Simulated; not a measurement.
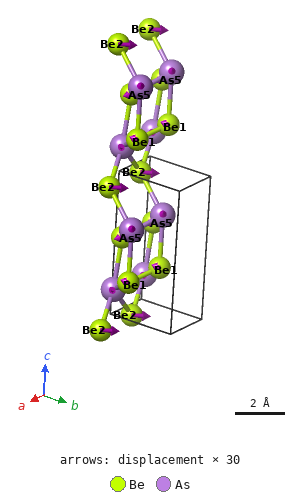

A relaxation of solid Be3As2 (a generated structure, set up in C2). The starting structure is drawn; purple arrows show the displacements (the part carried along by the change of the cell is left out), magnified 30 times.

A ball-and-stick model of the cell of the calculation, repeated 2 × 1 × 2 with one cell outlined, seen slightly off an axis.

Method: DFT PBE, scalar-relativistic, plane waves, PAW. Set-up: plane-wave cutoff 420 eV; k-point mesh 10 × 10 × 6; occupations gaussian; smearing width 0.02 eV; no spin polarisation; cell relaxed at fixed volume; force threshold 0.01 eV/Å; at most 30 steps.

### Atoms of which element are displaced furthest, and by how much?

Beryllium: up to 0.027 Å, against 0.011 Å for arsenic.

### What did the optimiser do to the structure, and how much energy did it gain?

After 3 accepted moves (4 points after the start) the energy has fallen by 1.8 meV per cell of the calculation. Largest force component: 0.082 eV/Å at the start, 0.0059 eV/Å at the end. Pressure: 2.85 GPa at the start and 2.57 GPa at the end. At 1 point the geometry stayed and the basis and grid were re-selected for the new cell (energy shift of less than 0.05 meV per cell of the calculation at most each time). The largest move relative to the cell is that of a Be atom, 0.027 Å along [−1 1 0]. Largest moves by element: Be 0.027 Å, As 0.011 Å. The drawn cell changes at constant volume: a = b unchanged at 3.632 Å, c 5.966 → 5.987 Å (+0.4 %), α 100.1° → 100.3°, β 100.1° → 100.3°, γ 65.1° → 64.8°. Among the contacts that change: As–Be 2.421 → 2.408 Å, As–Be 2.274 → 2.284 Å, As–Be 2.221 → 2.227 Å. The space group stays C2 (No. 5). The run took 53 s on 1 thread of Intel(R) Xeon(R) 6975P-C (Granite Rapids), with other jobs on the host, peak memory 0.53 GiB.
